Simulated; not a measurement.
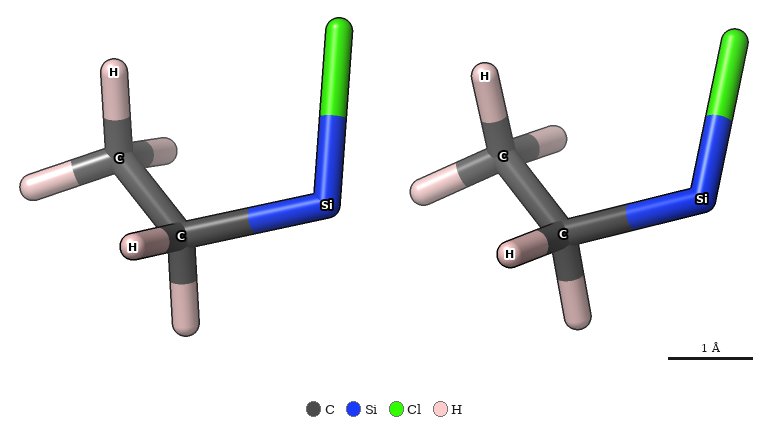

Two geometries of C2H5ClSi, drawn at one scale. One is the start of a relaxation, the other its converged end. The picture is a stick view, seen at a tilt.

Computed with RKS PBE0-D4/def2-TZVP. Set-up: force threshold 0.005 eV/Å; at most 150 steps.

**Which of the two is the end point?**

The right one is the relaxed one. The start comes from PBE-D4/def2-SVP. The atom that moves furthest after the best rigid fit is the Cl atom (0.35 Å). Largest moves by element: Cl 0.35 Å, H 0.21 Å, Si 0.18 Å, C 0.05 Å. Near-neighbour distances that change, for instance: Cl–Si 2.126 → 2.091 Å, C–Si 1.919 → 1.893 Å, C–H 1.124 → 1.103 Å, C–H 1.108 → 1.092 Å. Among the angles between lasting bonds that change: Si–C–H 100.1° → 103.0°, Si–C–H 105.2° → 103.0°. Over 22 accepted moves (26 points after the start) the energy falls by 4.01 kJ/mol. The largest force component goes from 0.53 to 0.0014 eV/Å. The line search rejected the trial steps at points 5, 11, 16, 18 of the run, counted from 0. The forces were under the threshold at step 6 (counted from 0), but the run went on from there. The run took roughly 4 core-minutes on a shared host.
